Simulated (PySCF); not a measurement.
Property calculation of B$_{2}$H$_{3}$Cl$_{3}$

- system: B$_{2}$H$_{3}$Cl$_{3}$ (diborane tri Cl)
- method: HF/3-21G, RHF (PySCF 2.14.0)

The geometry comes from this level: GFN1-xTB.

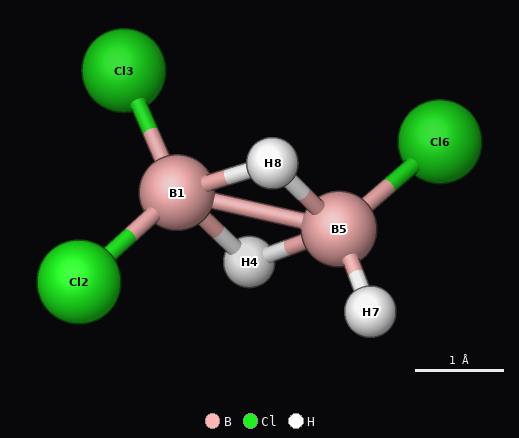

The structure (ball-and-stick view, seen at a tilt; atoms are numbered from 1 in the order of the input). Bond lengths as drawn: B–B 1.89 Å, B–Cl 1.76 to 1.77 Å and B–H 1.18 to 1.38 Å.

### The input (input.py)
```python
import numpy
from pyscf import gto, scf, lo

mol = gto.M(
    atom='geometry.xyz',
    charge=0,
    max_memory=1860,
    verbose=3,
    basis='3-21g',
)

mf = scf.RHF(mol)
mf.conv_tol = 1e-10
mf.kernel()
if not mf.converged:
    mf = mf.newton().run(mf.mo_coeff, mf.mo_occ)

e_tot = mf.e_tot
print('E = %.10f Eh' % e_tot)
dip = mf.dip_moment()
pop, q = mf.mulliken_pop()
quad = mf.quad_moment()
occ = mf.mo_coeff[:, mf.mo_occ > 0]
iaos = lo.vec_lowdin(lo.iao.iao(mol, occ), mf.get_ovlp())
c = iaos.T @ mf.get_ovlp() @ occ
pop_iao, q_iao = scf.hf.mulliken_pop(lo.iao.reference_mol(mol), (c * mf.mo_occ[mf.mo_occ > 0]) @ c.T, numpy.eye(c.shape[0]), verbose=0)
print('IAO charges', numpy.round(q_iao, 4))
```

### File geometry.xyz
```
8

B     -0.601570     0.660970    -0.203050
Cl    -2.350720     0.433460    -0.080080
Cl     0.057580     2.207480    -0.730800
H     -0.041010    -0.389700    -0.886020
B      0.551400    -0.766420     0.239430
Cl     2.310750    -0.577500     0.128210
H      0.063330    -1.782340     0.586530
H      0.010240     0.214040     0.945780
```

Machine: 1 thread of Arm Neoverse V2, 24 GiB of memory available, shared host.

Launch command:
```bash
OMP_NUM_THREADS=1 python input.py
```

### The program's output
```
converged SCF energy = -1422.76520066244
E = -1422.7652006624 Eh
Dipole moment(X, Y, Z, Debye): -0.71179, -1.18466,  0.41054
 ** Mulliken pop  **
pop of  0 B 1s            1.98897
pop of  0 B 2s            0.39314
pop of  0 B 3s            0.73216
pop of  0 B 2px           0.48919
pop of  0 B 2py           0.46158
pop of  0 B 2pz           0.33147
pop of  0 B 3px           0.15720
pop of  0 B 3py           0.21026
pop of  0 B 3pz           0.20541
pop of  1 Cl 1s           1.99859
pop of  1 Cl 2s           1.95890
pop of  1 Cl 3s           1.12349
pop of  1 Cl 4s           0.90689
pop of  1 Cl 2px          1.96380
pop of  1 Cl 2py          1.97122
pop of  1 Cl 2pz          1.97086
pop of  1 Cl 3px          0.88924
pop of  1 Cl 3py          1.09538
pop of  1 Cl 3pz          1.07590
pop of  1 Cl 4px          0.45991
pop of  1 Cl 4py          0.82263
pop of  1 Cl 4pz          0.84963
pop of  2 Cl 1s           1.99858
pop of  2 Cl 2s           1.95884
pop of  2 Cl 3s           1.12437
pop of  2 Cl 4s           0.91192
pop of  2 Cl 2px          1.97050
pop of  2 Cl 2py          1.96529
pop of  2 Cl 2pz          1.97010
pop of  2 Cl 3px          1.07764
pop of  2 Cl 3py          0.93019
pop of  2 Cl 3pz          1.05471
pop of  2 Cl 4px          0.77653
pop of  2 Cl 4py          0.53278
pop of  2 Cl 4pz          0.81272
pop of  3 H 1s            0.48063
pop of  3 H 2s            0.44562
pop of  4 B 1s            1.98902
pop of  4 B 2s            0.39432
pop of  4 B 3s            0.78826
pop of  4 B 2px           0.46837
pop of  4 B 2py           0.51340
pop of  4 B 2pz           0.33298
pop of  4 B 3px           0.06610
pop of  4 B 3py           0.26954
pop of  4 B 3pz           0.13245
pop of  5 Cl 1s           1.99859
pop of  5 Cl 2s           1.95897
pop of  5 Cl 3s           1.12161
pop of  5 Cl 4s           0.90530
pop of  5 Cl 2px          1.96393
pop of  5 Cl 2py          1.97122
pop of  5 Cl 2pz          1.97082
pop of  5 Cl 3px          0.89283
pop of  5 Cl 3py          1.09312
pop of  5 Cl 3pz          1.07118
pop of  5 Cl 4px          0.48431
pop of  5 Cl 4py          0.84768
pop of  5 Cl 4pz          0.86969
pop of  6 H 1s            0.45396
pop of  6 H 2s            0.44971
pop of  7 H 1s            0.48050
pop of  7 H 2s            0.44594
 ** Mulliken atomic charges  **
charge of    0B =      0.03063
charge of    1Cl =     -0.08643
charge of    2Cl =     -0.08416
charge of    3H =      0.07375
charge of    4B =      0.04556
charge of    5Cl =     -0.14926
charge of    6H =      0.09633
charge of    7H =      0.07357
Traceless quadrupole moment (Debye*A):

IAO charges [ 0.091  -0.0861 -0.077   0.0904 -0.0436 -0.1091  0.0441  0.0903]
```

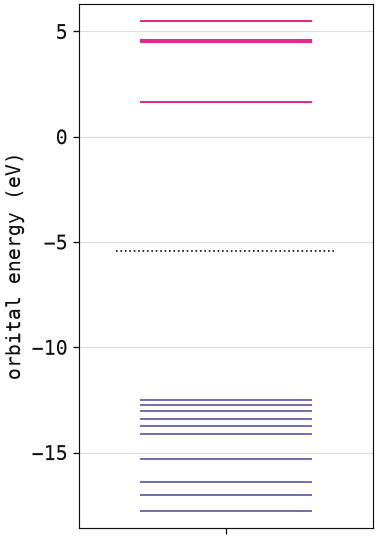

Orbital energies near the frontier; the dotted line parts filled from empty levels, and levels within 0.02 eV of each other stand side by side. Highest filled −12.51 eV, lowest empty 1.67 eV, 14.18 eV apart.

### Key numbers

```csv
quantity,value
outcome,converged
total energy,−1422.765201 hartree
basis functions,63
HOMO,−12.51 eV
LUMO,1.67 eV
dipole moment,1.44 D
wall time,1.3 s
peak memory,0.13 GiB
```
